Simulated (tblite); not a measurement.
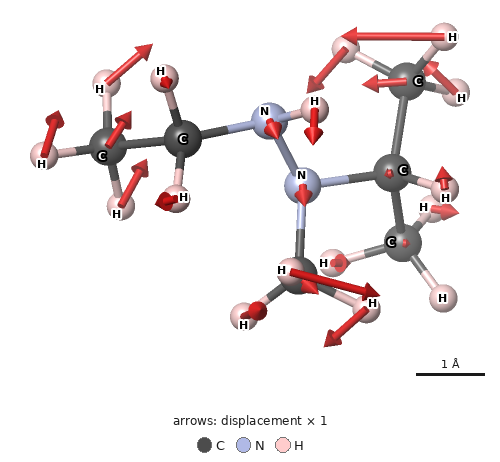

This is a relaxation of C₆H₁₆N₂. The starting structure is drawn; red arrows show the displacements, at their true length. The two geometries are superimposed by the best rigid fit.

A ball-and-stick model, seen at a tilt.

The calculation used GFN2-xTB geometry optimisation, gas phase in tblite. 

### Which element moves most?

Hydrogen: up to 1.53 Å, against 0.68 Å for carbon.

### What did the optimiser do to the structure, and how much energy did it gain?

The largest move after the best rigid fit is that of an H atom, 1.53 Å. Largest moves by element: H 1.53 Å, C 0.68 Å, N 0.40 Å. Among the contacts that change: N–N 1.375 → 1.417 Å, C–H 1.126 → 1.087 Å, C–N 1.416 → 1.451 Å, C–N 1.432 → 1.465 Å. Bond angles that change, for instance: N–N–C 117.6° → 109.3°, H–C–H 114.3° → 108.0°, C–C–H 115.7° → 109.6°. Among other motions, groups turn about C–N by about 60°, N–N by about 35°, C–C by about 35°. The energy falls by 103.6 kJ/mol in 183 geometry steps.

Time and hardware: the GFN2-xTB geometry optimisation behind this (24 atoms in its input) took 1.4 s of wall time on one thread of Arm Neoverse V1, with a peak memory of 0.18 GiB. The host was shared with other jobs, which can slow a run.
